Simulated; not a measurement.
## (AlN)3(ZnO)1 [0001] superlattice, started as wurtzite: phonon inputs changed

Which inputs matter for the phonons of (AlN)3(ZnO)1 [0001] superlattice, started as wurtzite, and which break the run?

Program: an electronic-structure code. Level of theory: DFT PBEsol, scalar-relativistic, plane waves, PAW. Results are calculated unless marked as measured.

The structure was built from a prototype and need not be the compound's stable phase.

## 1. The starting structure

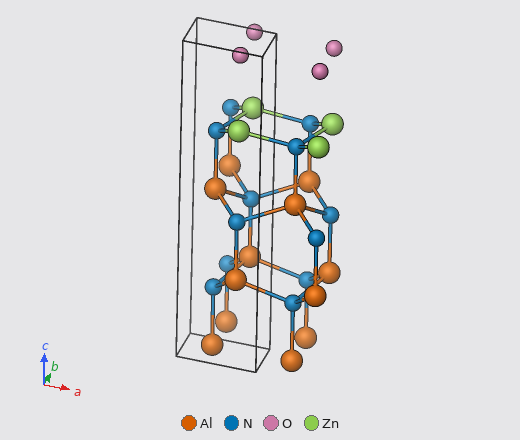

Start, viewed slightly off an axis; aluminium orange, nitrogen blue, oxygen pink, zinc green. 2×2×1 cells are drawn. Bonds to atoms that aren't drawn are left out.

## 2. Linear response at the zone centre

The cell comes from relaxations at this level that are not shown. The zone centre is the only wavevector solved here; it holds the modes that light can see, as far as symmetry allows. No field response is asked, since the mesh shows no gap.

input.yaml

```yaml
crystal:
  lattice:
    - [3.1659383627, 0.0, 0.0]
    - [-1.5829691814, 2.7417830489, 0.0]
    - [0.0, 0.0, 10.1662990259]
  atoms:
    - { symbol: Al, position: [0.3333333333, 0.6666666667, 0.0052128752] }
    - { symbol: Al, position: [0.6666666667, 0.3333333333, 0.2521581964] }
    - { symbol: Al, position: [0.3333333333, 0.6666666667, 0.4997221103] }
    - { symbol: "N", position: [0.3333333333, 0.6666666667, 0.1878886705] }
    - { symbol: "N", position: [0.6666666667, 0.3333333333, 0.4348984049] }
    - { symbol: "N", position: [0.3333333333, 0.6666666667, 0.6832782384] }
    - { symbol: O, position: [0.6666666667, 0.3333333333, 0.9635637436] }
    - { symbol: Zn, position: [0.6666666667, 0.3333333333, 0.7232777607] }
kpoints:
  mp_grid: { grid: [15, 15, 4] }
hamiltonian:
  xc: pbesol
scf:
  occupations: { method: methfessel_paxton, width: 0.2 }
output:
  eigenvalues: true
phonons:
  method: dfpt
```

The run is started by

```
$ dft run input.yaml --threads 8 --pin off --max-ram 14336MiB --backend cpu --events-out ev --progress --plain --runs-dir out
```

Numbers of over 12 decimals in the logs are rounded to 6 here.

What it wrote:

```text
Engine: dft, x86_64-unknown-linux-gnu
Pseudopotentials: kind: paw
Pseudopotential: Al, paw, valence charge 3, recommended cutoff 420 eV (normal), Al.paw
Pseudopotential: N, paw, valence charge 5, recommended cutoff 420 eV (normal), N.paw
Pseudopotential: O, paw, valence charge 6, recommended cutoff 420 eV (normal), O.paw
Pseudopotential: Zn, paw, valence charge 12, recommended cutoff 420 eV (normal), Zn.paw
Functional definition: PBEsol
  exchange = pbesol_x
  correlation = pbesol_c
Crystal: 8 atoms, lattice volume = 88.247 Å³
Basis set: ecut = 420 eV, 1701 PW (Γ), exchange–correlation on 48×48×144 points (8 copies of the dense FFT grid, shifted against one another)
Bands: 29, of which v1, the nominal top of the filled ones, is band 21 counted from 1 (20 counted from 0)
Symmetry: 6 space group operations
k-points: 248 of 900 (irreducible under 2 space group operations, time reversal used)
Non-local potential: Al, projectors of the file, l = 0: 2, l = 1: 2, l = 2: 1
Non-local potential: N, projectors of the file, l = 0: 2, l = 1: 2, l = 2: 1
Non-local potential: O, projectors of the file, l = 0: 2, l = 1: 2, l = 2: 1
Non-local potential: Zn, projectors of the file, l = 0: 2, l = 1: 2, l = 2: 3, l = 3: 1
PAW form: soft (Blöchl's): semilocal exchange-correlation on the pseudo side does not see the compensation charge
PAW frozen core: Al, regenerated for the run's functional, and the local potential with it (the file was generated under x = pbe(κ = 0.804, μ = 0.219515), c = pbe(β = 0.066725))
PAW frozen core: N, regenerated for the run's functional, and the local potential with it (the file was generated under x = pbe(κ = 0.804, μ = 0.219515), c = pbe(β = 0.066725))
PAW frozen core: O, regenerated for the run's functional, and the local potential with it (the file was generated under x = pbe(κ = 0.804, μ = 0.219515), c = pbe(β = 0.066725))
PAW frozen core: Zn, regenerated for the run's functional, and the local potential with it (the file was generated under x = pbe(κ = 0.804, μ = 0.219515), c = pbe(β = 0.066725))
PAW one-centre angular grid: Al, 110 points (default); XC on 64 Gauss nodes
PAW one-centre angular grid: N, 110 points (default); XC on 64 Gauss nodes
PAW one-centre angular grid: O, 110 points (default); XC on 64 Gauss nodes
PAW one-centre angular grid: Zn, 590 points (default); XC on 64 Gauss nodes
Initial density: superposition of atomic densities (neutral atoms: chi_scale 0, normalization atom), corrected by the library's trained network
Initial wavefunctions: pseudopotential atomic-orbital guess
Functional: x = pbesol(κ = 0.804, μ = 0.123457), c = pbesol(β = 0.046)
SCF iter   1: F=—  HF=-6558.761527 eV  |F-HF|=—  |Δ(HF+E_count)|=         —  Δρ=1.25e-2  dr2=2.40e-1  ethr=1.77e-3  ⟨swp⟩=6.1  Hψ=36346  notcnv=0
preconditioner: auto → Kerker (q_TF=auto, 2.411 Å⁻¹)  [metal: Δε(μ)=0.048 eV  Ē_g=12.504 eV  σ=0.200 eV  W_gap=0.20  n_scr=24 (ndim 8)  ℏωp=25.6 eV  f_vac=0.000  D(μ)=0.62/eV (n_scr^D=2)]
SCF iter   2: F=—  HF=-6558.719441 eV  |F-HF|=—  |Δ(HF+E_count)|=   4.21e-2  S|Δr|=    0.00e0  Δρ=3.56e-3  dr2=6.11e-2  ethr=5.71e-4  ⟨swp⟩=1.2  Hψ=9787  notcnv=0
SCF iter   3: F=—  HF=-6558.712908 eV  |F-HF|=—  |Δ(HF+E_count)|=   6.53e-3  S|Δr|=    0.00e0  Δρ=1.94e-3  dr2=3.76e-2  ethr=1.45e-4  ⟨swp⟩=1.0  Hψ=6495  notcnv=0
SCF iter   4: F=—  HF=-6558.708982 eV  |F-HF|=—  |Δ(HF+E_count)|=   3.93e-3  S|Δr|=    0.00e0  Δρ=2.56e-3  dr2=9.21e-3  ethr=8.94e-5  ⟨swp⟩=1.8  Hψ=9174  notcnv=0
SCF iter   5: F=—  HF=-6558.706800 eV  |F-HF|=—  |Δ(HF+E_count)|=   2.18e-3  S|Δr|=    0.00e0  Δρ=8.05e-4  dr2=4.09e-3  ethr=2.19e-5  ⟨swp⟩=2.0  Hψ=12191  notcnv=0  defer=5
SCF iter   6: F=—  HF=-6558.706248 eV  |F-HF|=—  |Δ(HF+E_count)|=   5.52e-4  S|Δr|=    0.00e0  Δρ=5.66e-4  dr2=1.79e-3  ethr=9.73e-6  ⟨swp⟩=1.8  Hψ=9442  notcnv=0  defer=5
SCF iter   7: F=—  HF=-6558.705884 eV  |F-HF|=—  |Δ(HF+E_count)|=   3.64e-4  S|Δr|=    0.00e0  Δρ=3.52e-4  dr2=5.63e-4  ethr=4.27e-6  ⟨swp⟩=1.9  Hψ=10500  notcnv=0  defer=8
SCF iter   8: F=—  HF=-6558.705768 eV  |F-HF|=—  |Δ(HF+E_count)|=   1.16e-4  S|Δr|=    0.00e0  Δρ=2.33e-4  dr2=1.30e-4  ethr=1.34e-6  ⟨swp⟩=2.6  Hψ=11258  notcnv=0  defer=8
SCF iter   9: F=—  HF=-6558.705741 eV  |F-HF|=—  |Δ(HF+E_count)|=   2.72e-5  S|Δr|=    0.00e0  Δρ=9.45e-5  dr2=2.38e-5  ethr=3.10e-7  ⟨swp⟩=2.7  Hψ=10071  notcnv=0  defer=8
SCF iter  10: F=—  HF=-6558.705742 eV  |F-HF|=—  |Δ(HF+E_count)|=   1.04e-6  S|Δr|=    0.00e0  Δρ=8.25e-5  dr2=1.22e-5  ethr=5.66e-8  ⟨swp⟩=2.9  Hψ=11723  notcnv=0  defer=8
[...]
SCF iter  12: F=—  HF=-6558.705741 eV  |F-HF|=—  |Δ(HF+E_count)|=   9.40e-8  S|Δr|=    0.00e0  Δρ=1.31e-5  dr2=7.65e-7  ethr=6.89e-9  ⟨swp⟩=2.0  Hψ=10321  notcnv=0  defer=8
SCF iter  13: F=—  HF=-6558.705741 eV  |F-HF|=—  |Δ(HF+E_count)|=   8.12e-8  S|Δr|=    0.00e0  Δρ=1.08e-5  dr2=4.21e-7  ethr=1.82e-9  ⟨swp⟩=2.2  Hψ=11251  notcnv=0  defer=8
SCF iter  14: F=—  HF=-6558.705740 eV  |F-HF|=—  |Δ(HF+E_count)|=   1.09e-7  S|Δr|=    0.00e0  Δρ=7.52e-6  dr2=5.96e-8  ethr=1.00e-9  ⟨swp⟩=2.7  Hψ=11046  notcnv=0  defer=8
SCF iter  15: F=—  HF=-6558.705740 eV  |F-HF|=—  |Δ(HF+E_count)|=   7.87e-9  S|Δr|=    0.00e0  Δρ=2.30e-6  dr2=1.43e-8  ethr=1.42e-10  ⟨swp⟩=2.0  Hψ=10324  notcnv=0  defer=8
SCF iter  16: F=—  HF=-6558.705740 eV  |F-HF|=—  |Δ(HF+E_count)|=   1.91e-9  S|Δr|=    0.00e0  Δρ=3.61e-6  dr2=9.41e-9  ethr=3.40e-11  ⟨swp⟩=2.0  Hψ=10012  notcnv=0  defer=8
SCF iter  17: F=—  HF=-6558.705740 eV  |F-HF|=—  |Δ(HF+E_count)|=   3.91e-9  S|Δr|=    0.00e0  Δρ=1.24e-6  dr2=5.29e-9  ethr=2.24e-11  ⟨swp⟩=2.0  Hψ=10000  notcnv=0  defer=8
SCF iter  18: F=—  HF=-6558.705740 eV  |F-HF|=—  |Δ(HF+E_count)|=  4.62e-10  S|Δr|=    0.00e0  Δρ=6.90e-7  dr2=1.58e-9  ethr=1.26e-11  ⟨swp⟩=1.0  Hψ=6494  notcnv=0  defer=8
SCF iter  19: F=—  HF=-6558.705740 eV  |F-HF|=—  |Δ(HF+E_count)|=  3.33e-10  S|Δr|=    0.00e0  Δρ=2.22e-7  dr2=4.25e-10  ethr=3.77e-12  ⟨swp⟩=2.1  Hψ=10921  notcnv=0  defer=8
SCF iter  20: F=—  HF=-6558.705740 eV  |F-HF|=—  |Δ(HF+E_count)|=  4.91e-11  S|Δr|=    0.00e0  Δρ=1.23e-7  dr2=4.98e-11  ethr=1.01e-12  ⟨swp⟩=2.5  Hψ=10175  notcnv=0  defer=8
SCF iter  21: F=-6558.705740 eV  HF=-6558.705740 eV  |F-HF|=4.55e-12  |Δ(HF+E_count)|=  8.19e-12  S|Δr|=    0.00e0  Δρ=4.70e-8  dr2=5.69e-12  ethr=1.00e-12  ⟨swp⟩=9.8  Hψ=38689  notcnv=0
SCF 1 converged in 21 iterations: F = -6558.705740 eV  dr2 = 5.69e-12
  greatest PAW one-centre occupation: 0.985 electrons in one spin orbital (limit 2), on the Zn atom at site 7 (counted from 0), in its partial waves of l = 2
DFPT response loops at Γ: preconditioner auto → Kerker (q_TF=auto, 2.411 Å⁻¹) (partly filled bands, converged f_vac=0.000); β = 1.00, the filter's whole step (`scf.mixing.beta` (0.50) is not read by the response loops under this deck's `scf.mixing.preconditioner`; to damp them name `kerker` or `kerker_dos`, under which they read `scf.mixing.beta`, and type it under 1.00, their step now; both keys bind the ground state too); Broyden in place of MSR1
SCF converged after 21 iterations
Stability not checked: this state was not tested for a lower state beside it, because cold or Methfessel-Paxton smearing, or corrected tetrahedra, fill the levels in a way that the test cannot read (fill_not_monotonic; see scf.lower_state_search)
Free energy (F): -6558.705740 eV
Harris-Foulkes:  -6558.705740 eV  (|F-HF|=4.55e-12)
Internal energy: -6558.702130 eV  (E = F + TS)
E sigma→0 (E₀):  -6558.704838 eV
Entropy (-TS):   -0.003610 eV (-0.451 meV/atom)
Fermi energy:    9.623626 eV
--- Per-component energies (eV) ---
  E_band       = 71.242543
  E_kinetic    = 779.487088
  E_local      = -3582.371567  (includes V_loc(G=0)·N_el)
  E_nonlocal   = 829.387140
  E_hartree    = 1505.002748
  E_xc         = -510.200289
  E_vxc        = -467.937405  (∫ρ·V_xc dr)
  E_paw        = -3673.737734  (= ΣΔE_a)
  E_vpaw       = -497.330556  (= ΣTr[D̂ρ^β])
  E_aug_tail   = 0.002373  (compensation charges beyond the density's cutoff)
  E_ewald      = -1907.246245
  E_core_change = 0.974356  (= ΣΔE_core)
  E_smearing   = -0.003610  (= −TS)
  E_closure    = 0.000000  (closes the sum)
  Σ components = -6558.705740   (vs F -6558.705740, Δ=0.00e0)
--- Band table (eV; the first three rows and the last of 248) ---
  k-point 0: bands = [... 17 lower, 6.8287, 6.8287, 8.8500, 9.8672, 9.8672, 11.9352, 12.5763, 13.4131, ... 4 higher]
  k-point 1: bands = [... 17 lower, 6.8292, 6.8292, 9.0666, 9.8673, 9.8673, 11.6831, 12.6749, 13.5124, ... 4 higher]
  k-point 2: bands = [... 17 lower, 6.8297, 6.8297, 9.2781, 9.8674, 9.8674, 11.4625, 12.7286, 13.6123, ... 4 higher]
  k-point 247: bands = [... 17 lower, 5.1736, 6.1095, 6.8123, 7.2528, 11.7596, 12.7180, 13.1983, 13.9233, ... 4 higher]
--- Phonons (Γ-DFPT): 16 representative perturbations + reference, on 248 of 900 k-points (Σ response iterations 56) ---
  k mesh reduced under 2 symmetry operations, with k and −k counted as one. Each operation leaves every solved perturbation unchanged. A smaller set is not used because it would not reduce the number of displacements times k-points to solve
  ASR residual: 8.196e-4 → 0.000e0 eV/Å²; symmetrization residual: 2.337e-4 eV/Å²
  ASR residual per site (eV/Å²): 6.12e-4 8.20e-4 2.52e-4 2.43e-4 2.37e-4 4.42e-5 3.49e-5 7.75e-5
  Γ frequencies (cm⁻¹): 0.00 0.00 0.00 83.52 83.52 153.04 153.04 162.28 207.28 207.28 274.73 388.81 512.42 529.81 529.81 559.29 559.29 567.95 567.95 615.53 615.53 653.86 759.07 809.73
  non-analytic LO–TO correction: not included (Born effective charges unavailable; polar crystals: no LO–TO splitting at Γ)
```

Wall time 2.3 min (8 threads of Intel Xeon Platinum 8259CL at 2.50GHz (Skylake/Cascade Lake), shared host); peak memory 2.4 GiB.

Numbers from this step:

| Quantity | Value |
| --- | --- |
| volume per atom | 11.03 Å³ |
| gap on the k-mesh | 0 eV |
| sum-rule residual before enforcement | 8.20e-4 eV/Å² |
| point group | 3m |
| highest optical mode at the zone centre (no LO-TO term) | 809.7 cm⁻¹ |
| lowest optical zone-centre mode | 83.52 cm⁻¹ |

Patterns of degenerate modes are one choice out of their space. The modes at Γ (shares of kinetic energy by element, %):

```
mode  frequency (cm⁻¹)  symmetry  Al %  N %  O %  Zn %
   1               0.0  acoustic    40   21    8    32
   2               0.0  acoustic    40   21    8    32
   3               0.0  acoustic    40   21    8    32
   4              83.5         E    30   14   12    44
   5              83.5         E    30   14   12    44
   6             153.0         E    61   20   12     7
   7             153.0         E    61   20   12     7
   8             162.3        A1    22    9   12    57
   9             207.3         E    70   23    5     1
  10             207.3         E    70   23    5     1
  11             274.7        A1    53   22   14    10
  12             388.8        A1    34   21   44     0
  13             512.4        A1    68   14   17     0
  14             529.8         E    37    0   63     0
  15             529.8         E    37    0   63     0
  16             559.3         E    30   70    0     0
  17             559.3         E    30   70    0     0
  18             568.0         E    32   68    0     0
  19             568.0         E    32   68    0     0
  20             615.5         E     0   84    0    15
  21             615.5         E     0   84    0    15
  22             653.9        A1    26   70    4     0
  23             759.1        A1    31   68    1     0
  24             809.7        A1    26   74    1     0
```

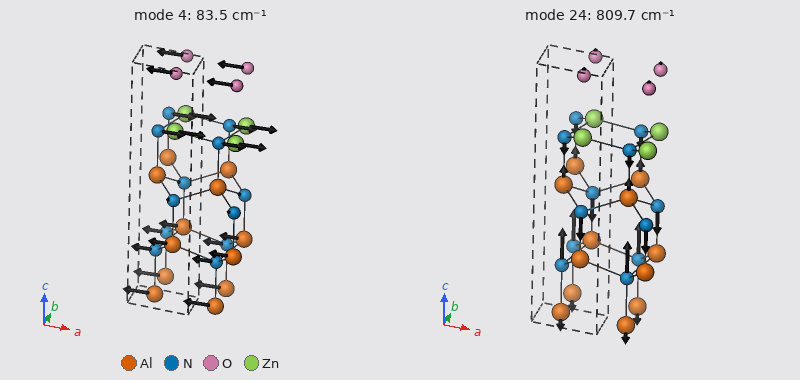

Displacement patterns of modes 4 and 24 at Γ; arrows are exaggerated. Bonds to atoms that aren't drawn are left out. 2×2×1 cells are drawn.

Before it was imposed, the acoustic sum rule was missed by 8.2e-4 eV/Å². Small misses are needed for a sound result but don't prove that mesh and cutoff are converged. The lowest optical mode is real, 83.5 cm⁻¹.

## 3. Test: a smaller cell

The change under test: a smaller cell. A smaller cell should stiffen most modes. Against the base run the input also has a 2×2×1 q mesh, a 16×16×4 k mesh and a cap on SCF iterations.

input.yaml, as its differences from that of step 2:

```diff
@@ -2,5 +2,5 @@
   lattice:
-    - [3.1659383627, 0.0, 0.0]
-    - [-1.5829691814, 2.7417830489, 0.0]
-    - [0.0, 0.0, 10.1662990259]
+    - [3.0076414445, 0.0, 0.0]
+    - [-1.5038207223, 2.6046938964, 0.0]
+    - [0.0, 0.0, 9.6579840746]
   atoms:
@@ -15,3 +15,3 @@
 kpoints:
-  mp_grid: { grid: [15, 15, 4] }
+  mp_grid: { grid: [16, 16, 4] }
 hamiltonian:
@@ -20,2 +20,3 @@
   occupations: { method: methfessel_paxton, width: 0.2 }
+  max_iter: 70
 output:
@@ -24 +25,9 @@
   method: dfpt
+  qmesh: [2, 2, 1]
+  temperatures: { t_max: 1000, t_step: 50 }
+  qpath:
+    path:
+      - [[0.0, 0.0, 0.0], [0.5, 0.0, 0.0], [0.33333333, 0.33333333, 0.0], [0.0, 0.0, 0.0], [0.0, 0.0, 0.5], [0.5, 0.0, 0.5], [0.33333333, 0.33333333, 0.5], [0.0, 0.0, 0.5]]
+      - [[0.5, 0.0, 0.5], [0.5, 0.0, 0.0]]
+      - [[0.33333333, 0.33333333, 0.5], [0.33333333, 0.33333333, 0.0]]
+    npoints: 10
```

What it wrote:

```text
Engine: dft, x86_64-unknown-linux-gnu
Pseudopotentials: kind: paw
Pseudopotential: Al, paw, valence charge 3, recommended cutoff 420 eV (normal), Al.paw
Pseudopotential: N, paw, valence charge 5, recommended cutoff 420 eV (normal), N.paw
Pseudopotential: O, paw, valence charge 6, recommended cutoff 420 eV (normal), O.paw
Pseudopotential: Zn, paw, valence charge 12, recommended cutoff 420 eV (normal), Zn.paw
Functional definition: PBEsol
  exchange = pbesol_x
  correlation = pbesol_c
Crystal: 8 atoms, lattice volume = 75.661 Å³
Basis set: ecut = 420 eV, 1425 PW (Γ), exchange–correlation on 48×48×144 points (8 copies of the dense FFT grid, shifted against one another)
Bands: 29, of which v1, the nominal top of the filled ones, is band 21 counted from 1 (20 counted from 0)
Symmetry: 6 space group operations
k-points: 111 of 1024 (time reversal used)
Non-local potential: Al, projectors of the file, l = 0: 2, l = 1: 2, l = 2: 1
Non-local potential: N, projectors of the file, l = 0: 2, l = 1: 2, l = 2: 1
Non-local potential: O, projectors of the file, l = 0: 2, l = 1: 2, l = 2: 1
Non-local potential: Zn, projectors of the file, l = 0: 2, l = 1: 2, l = 2: 3, l = 3: 1
PAW form: soft (Blöchl's): semilocal exchange-correlation on the pseudo side does not see the compensation charge
PAW frozen core: Al, regenerated for the run's functional, and the local potential with it (the file was generated under x = pbe(κ = 0.804, μ = 0.219515), c = pbe(β = 0.066725))
PAW frozen core: N, regenerated for the run's functional, and the local potential with it (the file was generated under x = pbe(κ = 0.804, μ = 0.219515), c = pbe(β = 0.066725))
PAW frozen core: O, regenerated for the run's functional, and the local potential with it (the file was generated under x = pbe(κ = 0.804, μ = 0.219515), c = pbe(β = 0.066725))
PAW frozen core: Zn, regenerated for the run's functional, and the local potential with it (the file was generated under x = pbe(κ = 0.804, μ = 0.219515), c = pbe(β = 0.066725))
PAW one-centre angular grid: Al, 110 points (default); XC on 64 Gauss nodes
PAW one-centre angular grid: N, 110 points (default); XC on 64 Gauss nodes
PAW one-centre angular grid: O, 110 points (default); XC on 64 Gauss nodes
PAW one-centre angular grid: Zn, 590 points (default); XC on 64 Gauss nodes
Initial density: superposition of atomic densities (neutral atoms: chi_scale 0, normalization atom), corrected by the library's trained network
Initial wavefunctions: pseudopotential atomic-orbital guess
Functional: x = pbesol(κ = 0.804, μ = 0.123457), c = pbesol(β = 0.046)
SCF iter   1: F=—  HF=-6557.490415 eV  |F-HF|=—  |Δ(HF+E_count)|=         —  Δρ=1.42e-2  dr2=3.47e-1  ethr=1.77e-3  ⟨swp⟩=6.6  Hψ=16888  notcnv=0
[...]
SCF iter   8: F=—  HF=-6557.409703 eV  |F-HF|=—  |Δ(HF+E_count)|=   2.64e-4  S|Δr|=    0.00e0  Δρ=2.63e-4  dr2=1.41e-4  ethr=2.55e-6  ⟨swp⟩=2.6  Hψ=5122  notcnv=0  defer=105
SCF iter   9: F=—  HF=-6557.409681 eV  |F-HF|=—  |Δ(HF+E_count)|=   2.19e-5  S|Δr|=    0.00e0  Δρ=1.61e-4  dr2=5.07e-5  ethr=3.36e-7  ⟨swp⟩=2.5  Hψ=4834  notcnv=0  defer=105
SCF iter  10: F=—  HF=-6557.409680 eV  |F-HF|=—  |Δ(HF+E_count)|=   6.92e-7  S|Δr|=    0.00e0  Δρ=9.98e-5  dr2=1.52e-5  ethr=1.21e-7  ⟨swp⟩=2.0  Hψ=5048  notcnv=0  defer=105
SCF iter  11: F=—  HF=-6557.409678 eV  |F-HF|=—  |Δ(HF+E_count)|=   2.50e-6  S|Δr|=    0.00e0  Δρ=4.56e-5  dr2=2.84e-6  ethr=3.61e-8  ⟨swp⟩=2.2  Hψ=4703  notcnv=0  defer=105
SCF iter  12: F=—  HF=-6557.409677 eV  |F-HF|=—  |Δ(HF+E_count)|=   8.35e-7  S|Δr|=    0.00e0  Δρ=1.92e-5  dr2=1.28e-6  ethr=6.76e-9  ⟨swp⟩=2.6  Hψ=4793  notcnv=0  defer=116
SCF iter  13: F=—  HF=-6557.409676 eV  |F-HF|=—  |Δ(HF+E_count)|=   3.31e-7  S|Δr|=    0.00e0  Δρ=1.78e-5  dr2=4.13e-7  ethr=3.06e-9  ⟨swp⟩=2.6  Hψ=5294  notcnv=0  defer=117
SCF iter  14: F=—  HF=-6557.409676 eV  |F-HF|=—  |Δ(HF+E_count)|=   8.00e-8  S|Δr|=    0.00e0  Δρ=6.92e-6  dr2=4.65e-8  ethr=9.84e-10  ⟨swp⟩=2.1  Hψ=4432  notcnv=0  defer=118
SCF iter  15: F=—  HF=-6557.409676 eV  |F-HF|=—  |Δ(HF+E_count)|=   1.03e-8  S|Δr|=    0.00e0  Δρ=2.77e-6  dr2=1.04e-8  ethr=1.11e-10  ⟨swp⟩=2.0  Hψ=4547  notcnv=0  defer=118
SCF iter  16: F=—  HF=-6557.409676 eV  |F-HF|=—  |Δ(HF+E_count)|=  8.62e-10  S|Δr|=    0.00e0  Δρ=9.46e-7  dr2=1.25e-9  ethr=2.48e-11  ⟨swp⟩=2.7  Hψ=5030  notcnv=0  defer=118
SCF iter  17: F=—  HF=-6557.409676 eV  |F-HF|=—  |Δ(HF+E_count)|=  1.68e-10  S|Δr|=    0.00e0  Δρ=4.53e-7  dr2=2.20e-10  ethr=2.97e-12  ⟨swp⟩=2.0  Hψ=4335  notcnv=0  defer=118
SCF iter  18: F=—  HF=-6557.409676 eV  |F-HF|=—  |Δ(HF+E_count)|=  7.82e-11  S|Δr|=    0.00e0  Δρ=2.60e-7  dr2=3.53e-11  ethr=1.00e-12  ⟨swp⟩=2.0  Hψ=4453  notcnv=0  defer=118
SCF iter  19: F=—  HF=-6557.409676 eV  |F-HF|=—  |Δ(HF+E_count)|=  3.64e-12  S|Δr|=    0.00e0  Δρ=6.26e-8  dr2=1.18e-11  ethr=1.00e-12  ⟨swp⟩=11.7  Hψ=17474  notcnv=0
SCF iter  20: F=-6557.409676 eV  HF=-6557.409676 eV  |F-HF|=3.64e-12  |Δ(HF+E_count)|=  2.73e-12  S|Δr|=    0.00e0  Δρ=2.58e-8  dr2=2.17e-12  ethr=1.00e-12  ⟨swp⟩=5.0  Hψ=11203  notcnv=0
SCF 1 converged in 20 iterations: F = -6557.409676 eV  dr2 = 2.17e-12
[...]
phonons: the bands overlap, so this run is a metal and interpolates without the dipole-dipole term. If the crystal is really an insulator or semiconductor, its LO-TO splitting is missing
NSCF: frozen V_eff on 111 k-points
WARN: eigensolver did not converge in 3 slots of this pass, the one above among them; of largest residual over every band (k=39): 1 band(s) unlocked (lowest unlocked band 28, counted from 0; max residual 1.25e-5 eV among the unlocked bands, 1.25e-5 eV over every band); of lowest unlocked band (k=13): band 28
NSCF: frozen V_eff on 282 k-points
DFPT response loops at q = (0, 0, 0) (fractional): preconditioner auto → Kerker (q_TF=auto, 2.473 Å⁻¹) (partly filled bands, converged f_vac=0.000); β = 1.00, the filter's whole step (`scf.mixing.beta` (0.50) is not read by the response loops under this deck's `scf.mixing.preconditioner`; to damp them name `kerker` or `kerker_dos`, under which they read `scf.mixing.beta`, and type it under 1.00, their step now; both keys bind the ground state too); Broyden in place of MSR1
NSCF: frozen V_eff on 564 k-points
DFPT response loops at q = (0, -0.5, 0) (fractional): mixed as the last ones told, above
```

Elapsed: 4 min, on 8 threads; peak memory 1.9 GiB.

The run was cut off at the time limit after its SCF cycle had converged; no result of it is taken.

The program's message: “Warning: RAYON”

The fault put into the input: a cell 5 % too short on each side.

[end of part 1 of 2]

[Logs are printed without paths, hosts, clocks, repeated set-up lines and the standing remarks that a program may print on its own settings, such as how far it seeks lower states.]

[Hosts, paths, dates, database ids (printed as entryN), source tags and the programs' standing remarks are cut or masked in the printed files.]
